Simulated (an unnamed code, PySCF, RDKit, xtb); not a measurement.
**TiH2Se2Cl2: ranking a sample of isomers**

Which of a sample of isomers of TiH2Se2Cl2 is the most stable in the gas at 298.15 K, and what are its properties? The sample is small against all isomers, and the most stable one of this formula need not be in it. One structure proposed beforehand is put among the starts (marked given), to see whether the search confirms or beats it.

Plan: many cheap relaxations first (GFN2-xTB), then density-functional screening, relaxation at PBE0-D4/def2-SVP, vibrations (at GFN2-xTB) and a final energy. The numbers are computed, not measured.

4 further runs of the same task are left out: 4 set aside as unsound or not needed.

### Step 1. Possible bonding patterns

Isomers were drawn by moving bonds and hydrogen atoms under normal valences; this is a sample, not all of them. O–O, O–halogen and N–halogen bonds and N–N–N chains are not drawn. That gives 1 candidate.

| label | SMILES | spin |
| --- | --- | --- |
| c677 | [Cl][Ti]([Cl])([SeH])[SeH] | singlet |

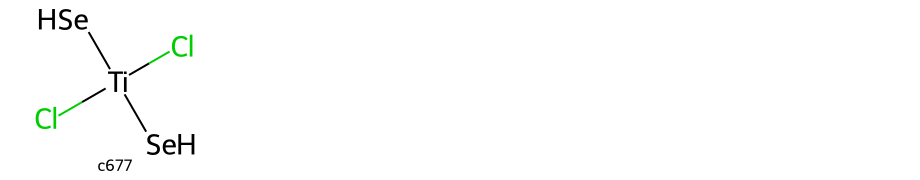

Structural formulas of the candidates.

Candidates are built by distance geometry, with a force field where one applies, in up to four conformers (letters a to d). 6 more come from a given structure, shaken or with two atoms exchanged.

### Step 2. Cheap relaxation of all starts

All 8 starts are relaxed the same way. One of them, c238 (given structure with two atoms exchanged), in full:

Contents of start.xyz:

```xyz
7
c238
Cl     1.173300     0.343500    -1.825800
Cl     1.838200    -1.169300     1.792200
Se    -1.429300     0.899400     1.310600
Se    -0.861600    -2.743700    -0.300300
Ti     0.167500    -0.715700     0.270600
H     -1.741500     1.564700    -0.053900
H      0.914600     1.753200    -1.239100
```

Command:

```console
xtb start.xyz --gfn 2 --opt
```

Standard output, shortened:

```text
* xtb version 6.7.1
[...]
          :  # basis functions                  52          :
[...]
          :  # electrons                        32          :
[...]
          :  Hamiltonian                  GFN2-xTB          :
[...]
          :  net charge                          0          :
          :  unpaired electrons                  0          :
[...]
   *** convergence criteria satisfied after 16 iterations ***
[...]
   *** GEOMETRY OPTIMIZATION CONVERGED AFTER 58 ITERATIONS ***
[...]
   *** convergence criteria satisfied after 3 iterations ***
[...]
         ::                     SUMMARY                     ::
         :::::::::::::::::::::::::::::::::::::::::::::::::::::
         :: total energy             -18.227071777871 Eh    ::
         :: gradient norm              0.000472676956 Eh/a0 ::
         :: HOMO-LUMO gap              1.239918186776 eV    ::
         ::.................................................::
         :: SCC energy               -18.280943300390 Eh    ::
         :: -> isotropic ES            0.057494355133 Eh    ::
         :: -> anisotropic ES         -0.007407392017 Eh    ::
         :: -> anisotropic XC         -0.014738000557 Eh    ::
         :: -> dispersion             -0.007509458712 Eh    ::
         :: repulsion energy           0.053871522519 Eh    ::
         :: add. restraining           0.000000000000 Eh    ::
         :: total charge               0.000000000004 e     ::
         :::::::::::::::::::::::::::::::::::::::::::::::::::::
[...]
        16        2.0000           -0.3982711             -10.8375 (HOMO)
        17                         -0.3527049              -9.5976 (LUMO)
[...]
     #   Z          covCN         q      C6AA      α(0)
     1  17          1.583    -0.030   100.133    15.309
     2  17          0.761    -0.333   109.662    16.019
     3  34          1.760    -0.398   249.375    27.519
     4  34          0.843    -0.561   245.539    27.463
     5  22          3.167     0.717   106.602    25.212
     6   1          0.926     0.223     0.991     1.557
     7   1          0.844     0.382     0.514     1.124
[...]
     #   Z sym  total        # sym  WBO       # sym  WBO       # sym  WBO
 ---------------------------------------------------------------------------
     1  17      1.470 --     7      0.839     5      0.576
     2  17      1.209 --     5      1.104
     3  34      2.182 --     5      1.184     6      0.917
     4  34      2.130 --     5      2.052
     5  22      4.960 --     4      2.052     3      1.184     2      1.104
                             1      0.576
     6   1      0.950 --     3      0.917
     7   1      0.854 --     1      0.839
 ---------------------------------------------------------------------------
[...]
molecular dipole:
                 x           y           z       tot (Debye)
 q only:        0.861       1.833      -1.653
   full:        2.220       1.716      -0.037       7.133
molecular quadrupole (traceless):
[...]
          | TOTAL ENERGY              -18.227071777871 Eh   |
          | GRADIENT NORM               0.000472676956 Eh/α |
          | HOMO-LUMO GAP               1.239918186776 eV   |
           -------------------------------------------------
[...]
```

### Step 3. Distinct minima at GFN2-xTB

8 of the 8 relaxations converged; the search merged 4 into others by its test of bonds and energy. 4 distinct structures remain:

| label | start | SMILES after | spin | energy (kcal/mol) |
| --- | --- | --- | --- | --- |
| c677a | given | [Cl][Ti]([Cl])([SeH])[SeH] | singlet | 0.0 |
| c883 | altered | [Cl][Ti]([Cl])([SeH])[SeH] | singlet | 0.8 |
| c238 | altered | [Cl][Ti]([ClH])([Se])[SeH] ‡ | singlet | 27.4 |
| c526 | altered | [Cl][Ti]([Cl])([SeH])[SeH] | triplet | 46.7 |

‡ marks the bonded skeleton alone, with all bonds drawn single: no Lewis structure was assigned that passes a check against the bond lengths.

GFN2-xTB has no spin polarisation, so it can't rank spin states and is rough for open shells.

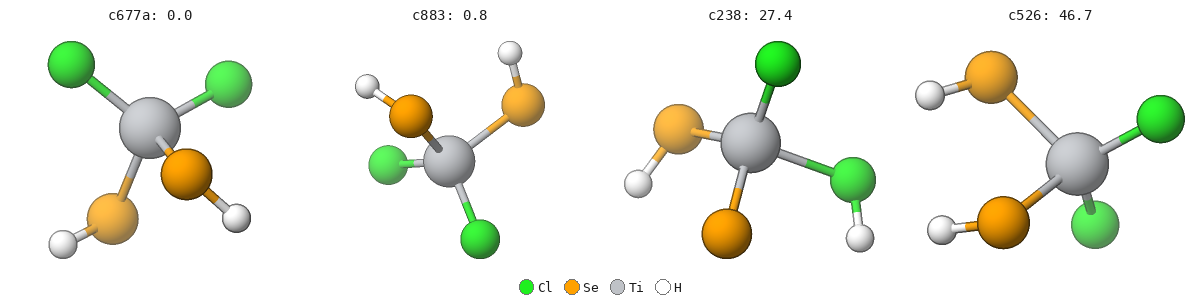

The 4 lowest minima that did not fall apart, with their GFN2-xTB energies in kcal/mol.

### Step 4. Screening with a density functional

A choice of the minima (the low ones first, few conformers of a pattern, up to a cap) and the lowest that fell apart get a single point at r2SCAN-D4/def2-SVP on the tight-binding geometry, and one at HF/STO-3G for comparison. Some singlets are also tried as triplets at the same geometry (label ending in t). The first, c677a:

Contents of input.yaml:

```yaml
crystal:
  periodic: [false, false, false]
  atoms:
    - {symbol: Cl, position_ang: [-0.895482, -2.395396, -0.292989]}
    - {symbol: Cl, position_ang: [1.759291, -0.984882, 1.593115]}
    - {symbol: Se, position_ang: [-1.294633, 0.952438, 1.208915]}
    - {symbol: Se, position_ang: [0.978316, 0.366215, -1.743318]}
    - {symbol: Ti, position_ang: [0.171259, -0.659704, 0.248207]}
    - {symbol: H, position_ang: [-2.246319, 1.098850, 0.128859]}
    - {symbol: H, position_ang: [1.588767, 1.554580, -1.188490]}
basis:
  gaussian: {orbitals: def2-SVP}
hamiltonian: {xc: r2scan, dispersion: d4}
scf: {lower_state_search: "off"}
output: {orbitals: {seedname: orbitals}}
```

Command:

```console
dft run input.yaml --threads 2 --pin off --max-ram 6090MiB --events-out events.jsonl --progress --plain --runs-dir runs
```

Standard output:

```text
Warning: RAYON_NUM_THREADS=2 ignored (pool sized by the plan → 2); use --threads N
Functional definition: r2SCAN
  name "r2SCAN"
  parameter k0 = 0.174
  parameter k1 = 0.065
  parameter a1 = 4.9479
  exchange = r2scan_x(k0 = k0, k1 = k1, a1 = a1)
  correlation = r2scan_c
these checks for a lower state are left out or cut short: stability, starts, cluster_reference, orbital_swaps, neighbouring_geometries, increment
1578 factors; their error is unknown
mean field evaluation 1: about -178868.5107 eV, gradient 2.1e1 eV
mean field evaluation 2: about -178861.0075 eV, gradient 5.1e1 eV
mean field evaluation 4: about -178868.3816 eV, gradient 2.3e1 eV
mean field evaluation 8: about -178869.4169 eV, gradient 7.6e-5 eV
mean field -178869.41691821 eV, -6573.3298296988 hartree, gradient 1.1e-6 eV, S^2 0.000000; 0 other end points of the search recorded, 0 dependent functions left out
reference -178869.41695122 eV, -6573.3298309118 hartree; 63, 63 occupied and 78, 78 virtual orbitals, 1578 factors
Total energy: -178869.49048047 eV, -6573.3325330621 hartree
Checks for a lower state left out: stability, starts, cluster_reference, orbital_swaps, neighbouring_geometries, increment
```

Wall time 6.3 s (2 threads of Arm Neoverse V2, shared host); peak memory 0.23 GiB.

Relative energies in kcal/mol, each column from its lowest structure that stays in one piece:

| label | SMILES | spin | GFN2-xTB | HF/STO-3G | r2SCAN-D4/def2-SVP |
| --- | --- | --- | --- | --- | --- |
| c677a | [Cl][Ti]([Cl])([SeH])[SeH] | singlet | 0.0 | 0.0 | 0.0 |
| c883 | [Cl][Ti]([Cl])([SeH])[SeH] | singlet | 0.8 | 0.7 | 0.7 |
| c238 | [Cl][Ti]([ClH])([Se])[SeH] ‡ | singlet | 27.4 | 91.7 | 35.2 |
| c526 | [Cl][Ti]([Cl])([SeH])[SeH] | triplet | 46.7 | 81.9 | 42.5 |
| c238t | [Cl][Ti]([ClH])([Se])[SeH] ‡ | triplet | – | – | 81.8 |

‡ marks the bonded skeleton alone, with all bonds drawn single: no Lewis structure was assigned that passes a check against the bond lengths.

### Step 5. Third filter: density-functional geometries

3 candidates are relaxed at PBE0-D4/def2-SVP (chosen among the lowest in one piece). The first, c677a:

Contents of input.yaml:

```yaml
crystal:
  periodic: [false, false, false]
  atoms:
    - symbol: Cl
      position_ang: [-0.895482, -2.395396, -0.292989]
    - symbol: Cl
      position_ang: [1.759291, -0.984882, 1.593115]
    - symbol: Se
      position_ang: [-1.294633, 0.952438, 1.208915]
    - symbol: Se
      position_ang: [0.978316, 0.366215, -1.743318]
    - symbol: Ti
      position_ang: [0.171259, -0.659704, 0.248207]
    - symbol: H
      position_ang: [-2.246319, 1.098850, 0.128859]
    - symbol: H
      position_ang: [1.588767, 1.554580, -1.188490]
basis:
  gaussian:
    orbitals: def2-SVP
hamiltonian:
  xc: {name: PBE0}
  dispersion: d4
scf:
  lower_state_search: off
relax:
  f_tol: 0.006
```

Command:

```console
dft run input.yaml --threads 2 --pin off --max-ram 6090MiB --events-out events.jsonl --progress --plain --runs-dir runs
```

Standard output, shortened:

```text
Warning: RAYON_NUM_THREADS=2 ignored (pool sized by the plan → 2); use --threads N
[...]
Functional definition: PBE0
  name "PBE0"
[...]
1504 factors; integrals over basis functions are off by at most 2.6e-4 eV
[...]
mean field -178842.08228868 eV, -6572.3253005918 hartree, gradient 2.5e-6 eV, S^2 0.000000; 0 other end points of the search recorded, 0 dependent functions left out
[...]
reference -178842.08235426 eV, -6572.3253030016 hartree; 63, 63 occupied and 78, 78 virtual orbitals, 1504 factors
relax step   1: F+E_penalty+E_count = -178842.36997791 eV  Δ(F+E_penalty+E_count) = +0.000e0 eV  max|allowed force component| = 1.022e0 eV/Å  Δτ_max = 0.0000 Å  (17 SCF iters, accepted)
[...]
relax step   6: F+E_penalty+E_count = -178842.53120326 eV  Δ(F+E_penalty+E_count) = -4.238e-5 eV  max|allowed force component| = 9.476e-3 eV/Å  Δτ_max = 0.0088 Å  (16 SCF iters, accepted)
[...]
relax step   7: F+E_penalty+E_count = -178842.53123100 eV  Δ(F+E_penalty+E_count) = -2.774e-5 eV  max|allowed force component| = 2.146e-3 eV/Å  Δτ_max = 0.0046 Å  (16 SCF iters, accepted)
Total energy: -178842.53129702 eV, -6572.3418013439 hartree
Atom 0 at    -0.922564    -2.377097    -0.385108 Å, force     0.000890    -0.000038     0.000215 eV/Å
Atom 1 at     1.762627    -0.903347     1.649100 Å, force    -0.000907    -0.000498    -0.000186 eV/Å
Atom 2 at    -1.254073     0.998120     1.289412 Å, force    -0.001252    -0.000923    -0.000861 eV/Å
Atom 3 at     0.932437     0.328190    -1.829409 Å, force     0.001413     0.000760     0.000871 eV/Å
Atom 4 at     0.160269    -0.610175     0.228622 Å, force     0.000098     0.000422     0.000227 eV/Å
Atom 5 at    -2.080571     1.022117     0.065932 Å, force     0.001904     0.001370     0.001304 eV/Å
Atom 6 at     1.463073     1.474294    -1.064250 Å, force    -0.002146    -0.001094    -0.001569 eV/Å
Dipole moment:    -0.058627     0.232017    -0.090832 e Å
Checks for a lower state left out: stability, starts, cluster_reference, orbital_swaps, neighbouring_geometries, increment
```

It took 43 s on 2 threads of Arm Neoverse V2, shared host; peak memory 0.41 GiB.

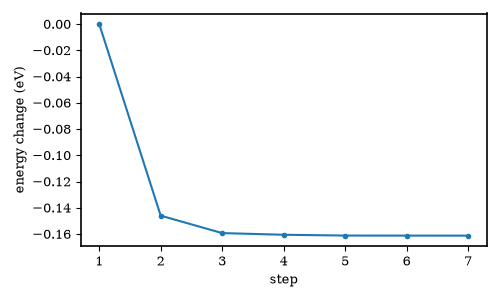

Energy along the run, all evaluated steps.

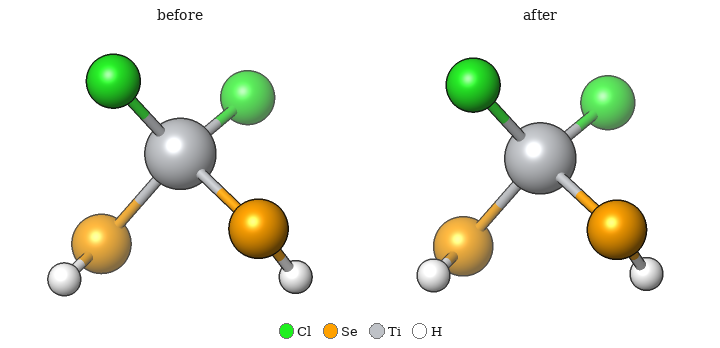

Before and after, at one scale.

After the run. Bond lengths: Cl1–Ti5 2.161 Å, Cl2–Ti5 2.161 Å, Se3–Ti5 2.390 Å, Se4–Ti5 2.390 Å, Se3–H6 1.477 Å, Se4–H7 1.477 Å. Angles: Cl1–Ti5–Cl2 116.6°, Cl1–Ti5–Se3 112.3°, Cl1–Ti5–Se4 103.8°, Cl2–Ti5–Se3 103.8°, Cl2–Ti5–Se4 112.3°, Se3–Ti5–Se4 108.0°, Ti5–Se3–H6 88.5°, Ti5–Se4–H7 88.5°.

### Step 6. After refinement

| label | spin | r2SCAN-D4/def2-SVP (kcal/mol) | PBE0-D4/def2-SVP, relaxed (kcal/mol) | time | note |
| --- | --- | --- | --- | --- | --- |
| c883 | singlet | 0.7 | 0.0 | 2.5 min |  |
| c238 | singlet | 35.2 | 0.0 | 2.5 min | same minimum as c883 |
| c677a | singlet | 0.0 | 0.7 | 43 s |  |

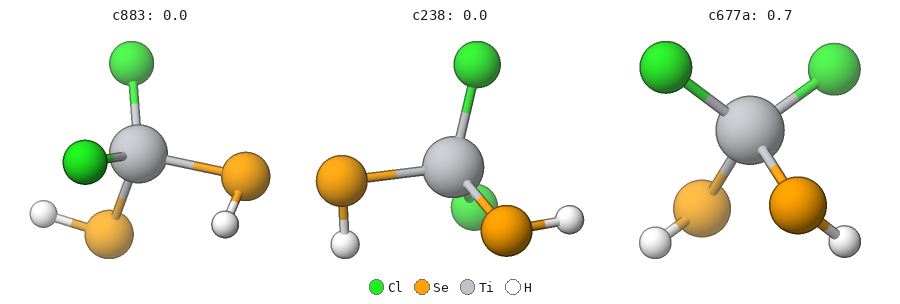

The relaxed structures, with energies at PBE0-D4/def2-SVP in kcal/mol.

### Step 7. Harmonic analysis of the finalists

The lowest few go on as finalists. In this search the thermal terms come from GFN2-xTB at its own nearest minimum. The first, c677a:

Contents of start.xyz:

```xyz
7
c677a
Cl    -0.922564    -2.377097    -0.385108
Cl     1.762627    -0.903347     1.649100
Se    -1.254073     0.998120     1.289412
Se     0.932437     0.328190    -1.829409
Ti     0.160269    -0.610175     0.228622
H     -2.080571     1.022117     0.065932
H      1.463073     1.474294    -1.064250
```

Command:

```console
xtb start.xyz --gfn 2 --ohess tight
```

Standard output, shortened:

```text
* xtb version 6.7.1
[...]
          :  # basis functions                  52          :
[...]
          :  # electrons                        32          :
[...]
          :  Hamiltonian                  GFN2-xTB          :
[...]
          :  net charge                          0          :
          :  unpaired electrons                  0          :
[...]
   *** convergence criteria satisfied after 14 iterations ***
[...]
   *** GEOMETRY OPTIMIZATION CONVERGED AFTER 8 ITERATIONS ***
[...]
   *** convergence criteria satisfied after 3 iterations ***
[...]
         ::                     SUMMARY                     ::
         :::::::::::::::::::::::::::::::::::::::::::::::::::::
         :: total energy             -18.270730387832 Eh    ::
         :: gradient norm              0.000124009299 Eh/a0 ::
         :: HOMO-LUMO gap              1.687417733051 eV    ::
         ::.................................................::
         :: SCC energy               -18.323119792645 Eh    ::
         :: -> isotropic ES            0.041967939394 Eh    ::
         :: -> anisotropic ES         -0.012381482412 Eh    ::
         :: -> anisotropic XC         -0.008731912598 Eh    ::
         :: -> dispersion             -0.007870803610 Eh    ::
         :: repulsion energy           0.052389404813 Eh    ::
         :: add. restraining           0.000000000000 Eh    ::
         :: total charge              -0.000000000000 e     ::
         :::::::::::::::::::::::::::::::::::::::::::::::::::::
[...]
        16        2.0000           -0.4168474             -11.3430 (HOMO)
        17                         -0.3548358              -9.6556 (LUMO)
[...]
     #   Z          covCN         q      C6AA      α(0)
     1  17          0.761    -0.276   107.764    15.879
     2  17          0.761    -0.276   107.764    15.879
     3  34          1.760    -0.309   246.218    27.344
     4  34          1.760    -0.309   246.219    27.344
     5  22          3.188     0.758   106.098    25.152
     6   1          0.924     0.207     1.066     1.615
     7   1          0.924     0.207     1.066     1.615
[...]
          | TOTAL ENERGY              -18.270730387834 Eh   |
          | TOTAL ENTHALPY            -18.244014070705 Eh   |
          | TOTAL FREE ENERGY         -18.293327045766 Eh   |
          | GRADIENT NORM               0.000123951870 Eh/α |
[...]
```

### Step 8. Zero-point energy and free-energy terms

As xtb prints them, at 298.15 K, with its own treatment of low modes:

| label | SMILES | spin | lowest mode (cm⁻¹) | zero-point (kcal/mol) | G − E (kcal/mol) |
| --- | --- | --- | --- | --- | --- |
| c883 | [Cl][Ti]([Cl])([SeH])[SeH] | singlet | 68 | 9.8 | -14.8 |
| c677a | [Cl][Ti]([Cl])([SeH])[SeH] | singlet | 74 | 9.8 | -14.2 |

### Step 9. Energies at the top level

Each finalist gets a single point at CCSD(T)/def2-SVP + MP2/def2-TZVPP - MP2/def2-SVP.

c883, CCSD(T)/def2-SVP:

Contents of input.yaml:

```yaml
crystal:
  periodic: [false, false, false]
  atoms:
    - {symbol: Cl, position_ang: [1.364035, 0.861386, 1.995898]}
    - {symbol: Cl, position_ang: [0.136122, -2.204716, 0.471004]}
    - {symbol: Se, position_ang: [-1.787795, 0.949557, -0.029343]}
    - {symbol: Se, position_ang: [1.484527, 0.611888, -1.662968]}
    - {symbol: Ti, position_ang: [0.349620, -0.048638, 0.315862]}
    - {symbol: H, position_ang: [-2.273866, 0.271679, 1.192413]}
    - {symbol: H, position_ang: [0.788558, -0.509055, -2.328565]}
basis:
  gaussian:
    orbitals: def2-SVP
correlation:
  method: ccsd_t
  frozen_orbitals: {Cl: 5, Ti: 5, Se: 9, H: 0}
```

Command:

```console
dft run input.yaml --threads 2 --pin off --max-ram 6090MiB --events-out events.jsonl --progress --plain --runs-dir runs
```

Standard output, shortened:

```text
Warning: RAYON_NUM_THREADS=2 ignored (pool sized by the plan → 2); use --threads N
Functional definition: HF
  name "HF"
[...]
1384 factors; integrals over basis functions are off by at most 9.5e-4 eV
[...]
mean field -178709.05512710 eV, -6567.4366425727 hartree, gradient 2.1e-6 eV, S^2 0.000000; 0 other end points of the search recorded, 0 dependent functions left out
33 core orbitals not correlated: weight in the atoms' cores, before any rotation towards them, 1.000 or more for the frozen orbitals, at most 0.000 for the correlated occupied ones
reference -178709.05512710 eV, -6567.4366425727 hartree; 30, 30 occupied and 78, 78 virtual orbitals, 1384 factors
second order -29.43751741 eV of doubles, -0.00000000 eV of singles
cycle   1  -27.77295152 eV  change     1.7e0 eV  update   3.4e-1
[...]
cycle  15  -29.46819608 eV  change    1.1e-5 eV  update   2.0e-5
perturbative correction -1.53100214 eV, -0.0562632908 hartree
Total energy: -178740.05432531 eV, -6568.5758420951 hartree
```

Run time: 69 s. Hardware: 2 threads of Arm Neoverse V2, shared host; peak memory 0.92 GiB.

### Step 10. c883 at MP2/def2-TZVPP

input.yaml: that of step 9 with these lines changed.

```diff
@@ -12,5 +12,6 @@
   gaussian:
-    orbitals: def2-SVP
+    orbitals: def2-TZVPP
 correlation:
-  method: ccsd_t
+  method: mp2
   frozen_orbitals: {Cl: 5, Ti: 5, Se: 9, H: 0}
+total_charge: 0
```

Command:

```console
dft run input.yaml --threads 2 --pin off --max-ram 6090MiB --events-out events.jsonl --progress --plain --runs-dir runs
```

Standard output:

```text
Warning: RAYON_NUM_THREADS=2 ignored (pool sized by the plan → 2); use --threads N
[... 2 set-up lines as earlier in the session ...]
  exchange = exact_x
  correlation = 0
1746 factors; integrals over basis functions are off by at most 7.2e-4 eV
mean field evaluation 1: about -178731.5997 eV, gradient 4.3e1 eV
mean field evaluation 2: about -178731.8917 eV, gradient 4.3e1 eV
mean field evaluation 4: about -178737.1036 eV, gradient 6.9e0 eV
mean field evaluation 8: about -178737.3091 eV, gradient 9.5e-1 eV
mean field evaluation 16: about -178737.3240 eV, gradient 1.8e-6 eV
mean field -178737.32401433 eV, -6568.4755050170 hartree, gradient 2.4e-6 eV, S^2 0.000000; 0 other end points of the search recorded, 0 dependent functions left out
33 core orbitals not correlated: weight in the atoms' cores, before any rotation towards them, 1.000 or more for the frozen orbitals, at most 0.000 for the correlated occupied ones
reference -178737.32401433 eV, -6568.4755050170 hartree; 30, 30 occupied and 209, 209 virtual orbitals, 1746 factors
second order -37.81715601 eV of doubles, -0.00000000 eV of singles
Total energy: -178775.14117034 eV, -6569.8652598669 hartree
```

It took 19 s on 2 threads of Arm Neoverse V2, shared host; peak memory 0.93 GiB.

### Step 11. c677a at CCSD(T)/def2-SVP

Contents of input.yaml:

```yaml
crystal:
  periodic: [false, false, false]
  atoms:
    - {symbol: Cl, position_ang: [-0.922564, -2.377097, -0.385108]}
    - {symbol: Cl, position_ang: [1.762627, -0.903347, 1.649100]}
    - {symbol: Se, position_ang: [-1.254073, 0.998120, 1.289412]}
    - {symbol: Se, position_ang: [0.932437, 0.328190, -1.829409]}
    - {symbol: Ti, position_ang: [0.160269, -0.610175, 0.228622]}
    - {symbol: H, position_ang: [-2.080571, 1.022117, 0.065932]}
    - {symbol: H, position_ang: [1.463073, 1.474294, -1.064250]}
basis:
  gaussian:
    orbitals: def2-SVP
total_charge: 0
correlation:
  method: ccsd_t
  frozen_orbitals: {Cl: 5, Ti: 5, Se: 9, H: 0}
```

Command:

```console
dft run input.yaml --threads 2 --pin off --max-ram 6090MiB --events-out events.jsonl --progress --plain --runs-dir runs
```

Standard output, shortened:

```text
Warning: RAYON_NUM_THREADS=2 ignored (pool sized by the plan → 2); use --threads N
[... 2 set-up lines as earlier in the session ...]
[...]
1384 factors; integrals over basis functions are off by at most 1.2e-3 eV
[...]
mean field -178709.05120207 eV, -6567.4364983306 hartree, gradient 2.0e-6 eV, S^2 0.000000; 0 other end points of the search recorded, 0 dependent functions left out
33 core orbitals not correlated: weight in the atoms' cores, before any rotation towards them, 1.000 or more for the frozen orbitals, at most 0.000 for the correlated occupied ones
reference -178709.05120207 eV, -6567.4364983306 hartree; 30, 30 occupied and 78, 78 virtual orbitals, 1384 factors
second order -29.41223441 eV of doubles, -0.00000000 eV of singles
cycle   1  -27.77577286 eV  change     1.6e0 eV  update   3.3e-1
[...]
cycle  15  -29.45243209 eV  change    1.1e-5 eV  update   9.4e-6
perturbative correction -1.52086610 eV, -0.0558907982 hartree
Total energy: -178740.02450026 eV, -6568.5747460446 hartree
```

Run time: 68 s. Hardware: 2 threads of Arm Neoverse V2, shared host; peak memory 0.92 GiB.

[end of part 1 of 2]
